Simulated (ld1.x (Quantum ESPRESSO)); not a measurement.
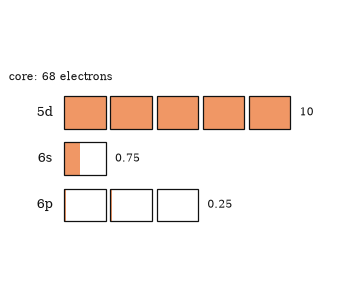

**Figure 1.** The valence shells of the reference configuration: a box for each of the 2l + 1 orbitals, shaded by the share of the shell that is filled, with the electron count at the right.

# Run report: Au, pseudopotential generation (part 1 of 2)

Gold (Au, Z = 79), core [Xe] 4f14, reference valence 5d10 6s0.75 6p0.25, valence charge 11. Computed at this level: TM potential, LDA (PZ), scalar-relativistic, made with ld1.x (Quantum ESPRESSO) 7.5.

## Input file
```
 &input
   title='Au', zed=79., rel=1, dft='PZ', iswitch=3,
   config='[Xe] 4f14 5d10 6s0.75 6p0.25',
   nld=3, rlderiv=2.85, eminld=-3.0, emaxld=5.0, deld=0.02
 /
 &inputp
   pseudotype=2, tm=.true., lloc=2,
   nlcc=.true., rcore=1.05,
   file_pseudopw='Au.UPF', file_wfcaegen='ae.wfc', file_wfcncgen='nc.wfc', file_beta='beta', file_chi='chi'
 /
3
6S  1  0   0.75   0.00  2.20  2.20  0.0
6P  2  1   0.25   0.00  2.60  2.60  0.0
5D  3  2  10.00   0.00  2.20  2.20  0.0
 &test
   configts(1)='5d10 6s0.75 6p0.25'
 /
```

## Input of the test run
```
 &input
   title='Au', zed=79., rel=1, dft='PZ', iswitch=2,
   config='[Xe] 4f14 5d10 6s0.75 6p0.25'
 /
 &test
   file_pseudo='Au.UPF', nconf=10,
   configts(1)='5d10 6s0.75 6p0.25',
   configts(2)='5d10 6s1 6p0',
   configts(3)='5d10 6s0 6p0',
   configts(4)='5d9 6s0 6p0',
   configts(5)='5d10 6s0 6p1',
   configts(6)='5d9 6s1 6p0',
   configts(7)='5d9 6s2 6p0',
   configts(8)='5d8 6s0 6p0',
   configts(9)='5d10 6s0.75 6p0.25', lsdts(9)=1,
   configts(10)='5d10 6s1 6p0', lsdts(10)=1
 /
```

Command:
```bash
ld1.x < Au.in > Au.out
```

## Output
```
     Program LD1 v.7.5
     --------------------------- All-electron run ----------------------------

     Au
     scalar relativistic calculation

     atomic number is 79.00
     dft =PZ   lsd =0 sic =0 latt =0  beta=0.20 tr2=1.0E-14
     Exchange-correlation= PZ
                           (   1   1   0   0   0   0   0)
     mesh =1279 r(mesh) = 100.03820 a.u. xmin = -7.00 dx = 0.01250
     1 Ry =  13.60569312 eV, c = 137.03599908

     n l     nl                  e(Ry)          e(Ha)          e(eV)
     1 0     1S 1( 2.00)     -5933.1227     -2966.5613    -80724.2465
     2 0     2S 1( 2.00)     -1046.9593      -523.4797    -14244.6076
     2 1     2P 1( 6.00)      -905.3556      -452.6778    -12317.9903
     3 0     3S 1( 2.00)      -247.1176      -123.5588     -3362.2067
     3 1     3P 1( 6.00)      -206.0567      -103.0283     -2803.5440
     4 0     4S 1( 2.00)       -53.6223       -26.8112      -729.5687
     4 1     4P 1( 6.00)       -40.1558       -20.0779      -546.3476
     3 2     3D 1(10.00)      -162.1506       -81.0753     -2206.1716
     5 0     5S 1( 2.00)        -8.0383        -4.0192      -109.3673
     5 1     5P 1( 6.00)        -4.4580        -2.2290       -60.6543
     4 2     4D 1(10.00)       -23.9943       -11.9972      -326.4594
     4 3     4F 1(14.00)        -6.0397        -3.0198       -82.1741
     5 2     5D 1(10.00)        -0.5651        -0.2825        -7.6881
     6 0     6S 1( 0.75)        -0.4802        -0.2401        -6.5328
     6 1     6P 1( 0.25)        -0.0923        -0.0462        -1.2562

     final scf error:  8.8E-15 reached in  35 iterations

     Etot =  -38002.644528 Ry,  -19001.322264 Ha, -517052.319313 eV

     Ekin =   42520.764245 Ry,   21260.382123 Ha,  578524.469677 eV
     Encl =  -94587.040921 Ry,  -47293.520460 Ha,-1286922.252179 eV
     Eh   =   14767.204818 Ry,    7383.602409 Ha,  200918.057041 eV
     Exc  =    -703.572671 Ry,    -351.786336 Ha,   -9572.593853 eV

     normalization and overlap integrals

     s(1S/1S) =  1.000000  <r> =   0.0169  <r2> =    0.0004  r(max) =   0.0104
     s(2S/2S) =  1.000000  <r> =   0.0712  <r2> =    0.0060  r(max) =   0.0604
     s(2P/2P) =  1.000000  <r> =   0.0643  <r2> =    0.0050  r(max) =   0.0501
     s(3S/3S) =  1.000000  <r> =   0.1840  <r2> =    0.0387  r(max) =   0.1704
     s(3P/3P) =  1.000000  <r> =   0.1852  <r2> =    0.0398  r(max) =   0.1683
     s(4S/4S) =  1.000000  <r> =   0.4073  <r2> =    0.1872  r(max) =   0.3841
     s(4P/4P) =  1.000000  <r> =   0.4339  <r2> =    0.2140  r(max) =   0.4038
     s(3D/3D) =  1.000000  <r> =   0.1677  <r2> =    0.0329  r(max) =   0.1378
     s(5S/5S) =  1.000000  <r> =   0.9258  <r2> =    0.9622  r(max) =   0.8441
     s(5P/5P) =  1.000000  <r> =   1.0720  <r2> =    1.3018  r(max) =   0.9565
     s(4D/4D) =  1.000000  <r> =   0.4586  <r2> =    0.2431  r(max) =   0.4088
     s(4F/4F) =  1.000000  <r> =   0.4987  <r2> =    0.3016  r(max) =   0.3746
     s(5D/5D) =  1.000000  <r> =   1.6151  <r2> =    3.1599  r(max) =   1.2129
     s(6S/6S) =  1.000000  <r> =   2.8181  <r2> =    9.1492  r(max) =   2.2946
     s(6P/6P) =  1.000000  <r> =   4.7752  <r2> =   27.6119  r(max) =   3.4662

     ------------------------ End of All-electron run ------------------------

     --------------------- Generating NC pseudopotential ---------------------

      Generating local pot.: lloc=2, matching radius rcloc =   2.2000

      Computing core charge for nlcc:

       r > 1.06 : true rho core
       r < 1.06 : rho core = a sin(br)/r    a=  19.17  b=   2.38

      Integrated core pseudo-charge :  12.78

      Wfc   6S  rcut= 2.183  Using Troullier-Martins method

      Wfc   6P  rcut= 2.600  Using Troullier-Martins method

     ------------------- End of pseudopotential generation -------------------

     --------------------------- All-electron run ----------------------------

     Au
     scalar relativistic calculation

     atomic number is 79.00
     dft =PZ   lsd =0 sic =0 latt =0  beta=0.20 tr2=1.0E-14
     Exchange-correlation= PZ
                           (   1   1   0   0   0   0   0)
     mesh =1279 r(mesh) = 100.03820 a.u. xmin = -7.00 dx = 0.01250
     1 Ry =  13.60569312 eV, c = 137.03599908

     n l     nl                  e(Ry)          e(Ha)          e(eV)
     1 0     1S 1( 2.00)     -5933.1227     -2966.5613    -80724.2465
     2 0     2S 1( 2.00)     -1046.9593      -523.4797    -14244.6076
     2 1     2P 1( 6.00)      -905.3556      -452.6778    -12317.9903
     3 0     3S 1( 2.00)      -247.1176      -123.5588     -3362.2067
     3 1     3P 1( 6.00)      -206.0567      -103.0283     -2803.5440
     4 0     4S 1( 2.00)       -53.6223       -26.8112      -729.5687
     4 1     4P 1( 6.00)       -40.1558       -20.0779      -546.3476
     3 2     3D 1(10.00)      -162.1506       -81.0753     -2206.1716
     5 0     5S 1( 2.00)        -8.0383        -4.0192      -109.3673
     5 1     5P 1( 6.00)        -4.4580        -2.2290       -60.6543
     4 2     4D 1(10.00)       -23.9943       -11.9972      -326.4594
     4 3     4F 1(14.00)        -6.0397        -3.0198       -82.1741
     5 2     5D 1(10.00)        -0.5651        -0.2825        -7.6881
     6 0     6S 1( 0.75)        -0.4802        -0.2401        -6.5328
     6 1     6P 1( 0.25)        -0.0923        -0.0462        -1.2562

     final scf error:  8.8E-15 reached in  35 iterations

     Etot =  -38002.644528 Ry,  -19001.322264 Ha, -517052.319313 eV

     Ekin =   42520.764245 Ry,   21260.382123 Ha,  578524.469677 eV
     Encl =  -94587.040921 Ry,  -47293.520460 Ha,-1286922.252179 eV
     Eh   =   14767.204818 Ry,    7383.602409 Ha,  200918.057041 eV
     Exc  =    -703.572671 Ry,    -351.786336 Ha,   -9572.593853 eV

     normalization and overlap integrals

     s(1S/1S) =  1.000000  <r> =   0.0169  <r2> =    0.0004  r(max) =   0.0104
     s(2S/2S) =  1.000000  <r> =   0.0712  <r2> =    0.0060  r(max) =   0.0604
     s(2P/2P) =  1.000000  <r> =   0.0643  <r2> =    0.0050  r(max) =   0.0501
     s(3S/3S) =  1.000000  <r> =   0.1840  <r2> =    0.0387  r(max) =   0.1704
     s(3P/3P) =  1.000000  <r> =   0.1852  <r2> =    0.0398  r(max) =   0.1683
     s(4S/4S) =  1.000000  <r> =   0.4073  <r2> =    0.1872  r(max) =   0.3841
     s(4P/4P) =  1.000000  <r> =   0.4339  <r2> =    0.2140  r(max) =   0.4038
     s(3D/3D) =  1.000000  <r> =   0.1677  <r2> =    0.0329  r(max) =   0.1378
     s(5S/5S) =  1.000000  <r> =   0.9258  <r2> =    0.9622  r(max) =   0.8441
     s(5P/5P) =  1.000000  <r> =   1.0720  <r2> =    1.3018  r(max) =   0.9565
     s(4D/4D) =  1.000000  <r> =   0.4586  <r2> =    0.2431  r(max) =   0.4088
     s(4F/4F) =  1.000000  <r> =   0.4987  <r2> =    0.3016  r(max) =   0.3746
     s(5D/5D) =  1.000000  <r> =   1.6151  <r2> =    3.1599  r(max) =   1.2129
     s(6S/6S) =  1.000000  <r> =   2.8181  <r2> =    9.1492  r(max) =   2.2946
     s(6P/6P) =  1.000000  <r> =   4.7752  <r2> =   27.6119  r(max) =   3.4662

     ------------------------ End of All-electron run ------------------------

     Computing logarithmic derivative in   2.85571
     Computing logarithmic derivative in   2.85571
     Computing the partial wave expansion
     R is outside the sphere for l=    0 j= 0.00
     R is outside the sphere for l=    1 j= 0.00
       no projector for channel:   2

     ---------------------- Testing the pseudopotential ----------------------

     Au
     scalar relativistic calculation

     atomic number is 79.00   valence charge is 11.00
     dft =PZ   lsd =0 sic =0 latt =0  beta=0.20 tr2=1.0E-14
     mesh =1279 r(mesh) = 100.03820 xmin = -7.00 dx = 0.01250

     n l     nl             e AE (Ry)        e PS (Ry)    De AE-PS (Ry)
     3 2     5D   1(10.00)       -0.56507       -0.56507        0.00000
     1 0     6S   1( 0.75)       -0.48015       -0.48016        0.00000
     2 1     6P   1( 0.25)       -0.09233       -0.09233       -0.00000

     eps = 7.6E-15  iter = 16

     Etot =  -38002.644528 Ry,  -19001.322264 Ha, -517052.319313 eV
     Etotps =   -89.796086 Ry,     -44.898043 Ha,   -1221.737993 eV

     Ekin =      48.776075 Ry,      24.388038 Ha,     663.632311 eV
     Encl =    -165.511864 Ry,     -82.755932 Ha,   -2251.903627 eV
     Ehrt =      63.436663 Ry,      31.718331 Ha,     863.099765 eV
     Ecxc =     -36.951830 Ry,     -18.475915 Ha,    -502.755265 eV
     (Ecc =     -22.053295 Ry,     -11.026647 Ha,    -300.050361 eV)
     Epseu=       0.454870 Ry,       0.227435 Ha,       6.188822 eV

     ---------------------- End of pseudopotential test ----------------------
```

## Output of the test run (extracts)
```
     ---------------------- Testing the pseudopotential ----------------------

     Au
     scalar relativistic calculation

     atomic number is 79.00   valence charge is 11.00
     dft =PZ   lsd =0 sic =0 latt =0  beta=0.20 tr2=1.0E-14
     mesh =1279 r(mesh) = 100.03820 xmin = -7.00 dx = 0.01250

     n l     nl             e AE (Ry)        e PS (Ry)    De AE-PS (Ry)
     3 2     5D   1(10.00)       -0.56507       -0.56507        0.00000
     1 0     6S   1( 0.75)       -0.48015       -0.48016        0.00000
     2 1     6P   1( 0.25)       -0.09233       -0.09233       -0.00000

     eps = 8.1E-15  iter = 16

     Etot =  -38002.644528 Ry,  -19001.322264 Ha, -517052.319314 eV
     Etotps =   -89.796086 Ry,     -44.898043 Ha,   -1221.737994 eV

     Ekin =      48.776075 Ry,      24.388038 Ha,     663.632311 eV
     Encl =    -165.511864 Ry,     -82.755932 Ha,   -2251.903626 eV
     Ehrt =      63.436663 Ry,      31.718331 Ha,     863.099765 eV
     Ecxc =     -36.951830 Ry,     -18.475915 Ha,    -502.755265 eV
     (Ecc =     -22.053295 Ry,     -11.026647 Ha,    -300.050361 eV)
     Epseu=       0.454870 Ry,       0.227435 Ha,       6.188822 eV

     ---------------------- End of pseudopotential test ----------------------

     ---------------------- Testing the pseudopotential ----------------------

     Au
     scalar relativistic calculation

     atomic number is 79.00   valence charge is 11.00
     dft =PZ   lsd =0 sic =0 latt =0  beta=0.20 tr2=1.0E-14
     mesh =1279 r(mesh) = 100.03820 xmin = -7.00 dx = 0.01250

     n l     nl             e AE (Ry)        e PS (Ry)    De AE-PS (Ry)
     3 2     5D   1(10.00)       -0.52309       -0.52313        0.00004
     1 0     6S   1( 1.00)       -0.44762       -0.44746       -0.00016
     2 1     6P   1( 0.00)       -0.06516       -0.06511       -0.00005

     eps = 1.9E-15  iter = 12

     Etot =  -38002.740594 Ry,  -19001.370297 Ha, -517053.626358 eV
     Etotps =   -89.892168 Ry,     -44.946084 Ha,   -1223.045246 eV
     dEtot_ae =      -0.096066 Ry
     dEtot_ps =      -0.096081 Ry,   Delta E=       0.000015 Ry

     Ekin =      48.602306 Ry,      24.301153 Ha,     661.268055 eV
     Encl =    -165.951448 Ry,     -82.975724 Ha,   -2257.884472 eV
     Ehrt =      63.905601 Ry,      31.952801 Ha,     869.480001 eV
     Ecxc =     -36.999864 Ry,     -18.499932 Ha,    -503.408796 eV
     (Ecc =     -22.053295 Ry,     -11.026647 Ha,    -300.050361 eV)
     Epseu=       0.551237 Ry,       0.275619 Ha,       7.499967 eV

     ---------------------- End of pseudopotential test ----------------------

     ---------------------- Testing the pseudopotential ----------------------

     Au
     scalar relativistic calculation

     atomic number is 79.00   valence charge is 11.00
     dft =PZ   lsd =0 sic =0 latt =0  beta=0.20 tr2=1.0E-14
     mesh =1279 r(mesh) = 100.03820 xmin = -7.00 dx = 0.01250

     n l     nl             e AE (Ry)        e PS (Ry)    De AE-PS (Ry)
     3 2     5D   1(10.00)       -1.14806       -1.14709       -0.00097
     1 0     6S   1( 0.00)       -0.99979       -1.00138        0.00159
     2 1     6P   1( 0.00)       -0.50634       -0.58686        0.08053  !

     eps = 2.0E-16  iter = 10

     Etot =  -38002.022189 Ry,  -19001.011095 Ha, -517043.851962 eV
     Etotps =   -89.172891 Ry,     -44.586446 Ha,   -1213.258996 eV
     dEtot_ae =       0.622339 Ry
     dEtot_ps =       0.623195 Ry,   Delta E=      -0.000856 Ry

     Ekin =      49.459639 Ry,      24.729820 Ha,     672.932671 eV
     Encl =    -159.290802 Ry,     -79.645401 Ha,   -2167.261772 eV
     Ehrt =      57.244378 Ry,      28.622189 Ha,     778.849440 eV
     Ecxc =     -36.586106 Ry,     -18.293053 Ha,    -497.779334 eV
     (Ecc =     -22.053295 Ry,     -11.026647 Ha,    -300.050361 eV)

     ---------------------- End of pseudopotential test ----------------------

     ---------------------- Testing the pseudopotential ----------------------

     Au
     scalar relativistic calculation

     atomic number is 79.00   valence charge is 11.00
     dft =PZ   lsd =0 sic =0 latt =0  beta=0.20 tr2=1.0E-14
     mesh =1279 r(mesh) = 100.03820 xmin = -7.00 dx = 0.01250

     n l     nl             e AE (Ry)        e PS (Ry)    De AE-PS (Ry)
     3 2     5D   1( 9.00)       -2.03052       -2.03457        0.00405
     1 0     6S   1( 0.00)       -1.70315       -1.70433        0.00118
     2 1     6P   1( 0.00)       -1.08926       -1.08926        0.00000

     eps = 7.8E-15  iter =  9

     Etot =  -38000.441906 Ry,  -19000.220953 Ha, -517022.351110 eV
     Etotps =   -87.591278 Ry,     -43.795639 Ha,   -1191.740055 eV
     dEtot_ae =       2.202622 Ry
     dEtot_ps =       2.204808 Ry,   Delta E=      -0.002185 Ry

     Ekin =      47.715948 Ry,      23.857974 Ha,     649.208542 eV
     Encl =    -148.277018 Ry,     -74.138509 Ha,   -2017.411600 eV
     Ehrt =      48.611631 Ry,      24.305816 Ha,     661.394938 eV
     Ecxc =     -35.641840 Ry,     -17.820920 Ha,    -484.931935 eV
     (Ecc =     -22.053295 Ry,     -11.026647 Ha,    -300.050361 eV)

     ---------------------- End of pseudopotential test ----------------------

     ---------------------- Testing the pseudopotential ----------------------

     Au
     scalar relativistic calculation

     atomic number is 79.00   valence charge is 11.00
     dft =PZ   lsd =0 sic =0 latt =0  beta=0.20 tr2=1.0E-14
     mesh =1279 r(mesh) = 100.03820 xmin = -7.00 dx = 0.01250

     n l     nl             e AE (Ry)        e PS (Ry)    De AE-PS (Ry)
     3 2     5D   1(10.00)       -0.67520       -0.67569        0.00049
     1 0     6S   1( 0.00)       -0.56243       -0.56310        0.00067
     2 1     6P   1( 1.00)       -0.14804       -0.14822        0.00019

     eps = 4.4E-15  iter = 15

     Etot =  -38002.343813 Ry,  -19001.171907 Ha, -517048.227878 eV
     Etotps =   -89.495113 Ry,     -44.747557 Ha,   -1217.643045 eV
     dEtot_ae =       0.300715 Ry
     dEtot_ps =       0.300973 Ry,   Delta E=      -0.000258 Ry

     Ekin =      49.306617 Ry,      24.653309 Ha,     670.850705 eV
     Encl =    -164.339615 Ry,     -82.169807 Ha,   -2235.954368 eV
     Ehrt =      62.219265 Ry,      31.109632 Ha,     846.536224 eV
     Ecxc =     -36.827749 Ry,     -18.413874 Ha,    -501.067046 eV
     (Ecc =     -22.053295 Ry,     -11.026647 Ha,    -300.050361 eV)
     Epseu=       0.146368 Ry,       0.073184 Ha,       1.991440 eV

     ---------------------- End of pseudopotential test ----------------------

     ---------------------- Testing the pseudopotential ----------------------

     Au
     scalar relativistic calculation

     atomic number is 79.00   valence charge is 11.00
     dft =PZ   lsd =0 sic =0 latt =0  beta=0.20 tr2=1.0E-14
     mesh =1279 r(mesh) = 100.03820 xmin = -7.00 dx = 0.01250

     n l     nl             e AE (Ry)        e PS (Ry)    De AE-PS (Ry)
     3 2     5D   1( 9.00)       -1.31792       -1.32230        0.00438
     1 0     6S   1( 1.00)       -1.08260       -1.08142       -0.00117
     2 1     6P   1( 0.00)       -0.55912       -0.55912        0.00000

     eps = 7.8E-15  iter = 10

     Etot =  -38001.831099 Ry,  -19000.915549 Ha, -517041.252042 eV
     Etotps =   -88.980780 Ry,     -44.490390 Ha,   -1210.645190 eV
     dEtot_ae =       0.813429 Ry
     dEtot_ps =       0.815306 Ry,   Delta E=      -0.001877 Ry

     Ekin =      47.022158 Ry,      23.511079 Ha,     639.769056 eV
     Encl =    -156.067699 Ry,     -78.033849 Ha,   -2123.409214 eV
     Ehrt =      55.498728 Ry,      27.749364 Ha,     755.098664 eV
     Ecxc =     -36.159313 Ry,     -18.079656 Ha,    -491.972513 eV
     (Ecc =     -22.053295 Ry,     -11.026647 Ha,    -300.050361 eV)
     Epseu=       0.725345 Ry,       0.362672 Ha,       9.868817 eV

     ---------------------- End of pseudopotential test ----------------------

     ---------------------- Testing the pseudopotential ----------------------

     Au
     scalar relativistic calculation

     atomic number is 79.00   valence charge is 11.00
     dft =PZ   lsd =0 sic =0 latt =0  beta=0.20 tr2=1.0E-14
     mesh =1279 r(mesh) = 100.03820 xmin = -7.00 dx = 0.01250

     n l     nl             e AE (Ry)        e PS (Ry)    De AE-PS (Ry)
     3 2     5D   1( 9.00)       -0.67311       -0.67852        0.00541  !
     1 0     6S   1( 2.00)       -0.51174       -0.50964       -0.00209
     2 1     6P   1( 0.00)       -0.09155       -0.09155        0.00000

     eps = 5.2E-15  iter = 16

     Etot =  -38002.622901 Ry,  -19001.311451 Ha, -517052.025067 eV
     Etotps =   -89.771113 Ry,     -44.885556 Ha,   -1221.398210 eV
     dEtot_ae =       0.021627 Ry
     dEtot_ps =       0.024974 Ry,   Delta E=      -0.003347 Ry

     Ekin =      46.380497 Ry,      23.190249 Ha,     631.038811 eV
     Encl =    -163.045159 Ry,     -81.522580 Ha,   -2218.342400 eV
     Ehrt =      62.303732 Ry,      31.151866 Ha,     847.685463 eV
     Ecxc =     -36.630655 Ry,     -18.315328 Ha,    -498.385454 eV
     (Ecc =     -22.053295 Ry,     -11.026647 Ha,    -300.050361 eV)
     Epseu=       1.220472 Ry,       0.610236 Ha,      16.605371 eV

     ---------------------- End of pseudopotential test ----------------------

     ---------------------- Testing the pseudopotential ----------------------

     Au
     scalar relativistic calculation

     atomic number is 79.00   valence charge is 11.00
     dft =PZ   lsd =0 sic =0 latt =0  beta=0.20 tr2=1.0E-14
     mesh =1279 r(mesh) = 100.03820 xmin = -7.00 dx = 0.01250

     n l     nl             e AE (Ry)        e PS (Ry)    De AE-PS (Ry)
     3 2     5D   1( 8.00)       -3.00733       -3.02234        0.01501  !
     1 0     6S   1( 0.00)       -2.47646       -2.51819        0.04173  !
     2 1     6P   1( 0.00)       -1.75223       -1.75223        0.00000

     eps = 2.9E-15  iter =  9

     Etot =  -37997.930679 Ry,  -18998.965339 Ha, -516988.184126 eV
     Etotps =   -85.070447 Ry,     -42.535223 Ha,   -1157.442395 eV
     dEtot_ae =       4.713849 Ry
     dEtot_ps =       4.725639 Ry,   Delta E=      -0.011790 Ry

     Ekin =      45.231867 Ry,      22.615934 Ha,     615.410902 eV
     Encl =    -135.773699 Ry,     -67.886850 Ha,   -1847.295286 eV
     Ehrt =      40.002706 Ry,      20.001353 Ha,     544.264541 eV
     Ecxc =     -34.531321 Ry,     -17.265660 Ha,    -469.822552 eV
     (Ecc =     -22.053295 Ry,     -11.026647 Ha,    -300.050361 eV)

     ---------------------- End of pseudopotential test ----------------------
```

(Continued in part 2.) Outcome of the run: generated, with a ghost state.

Time and hardware: the run behind this took 2.8 s (wall time) on one thread (processor not recorded).
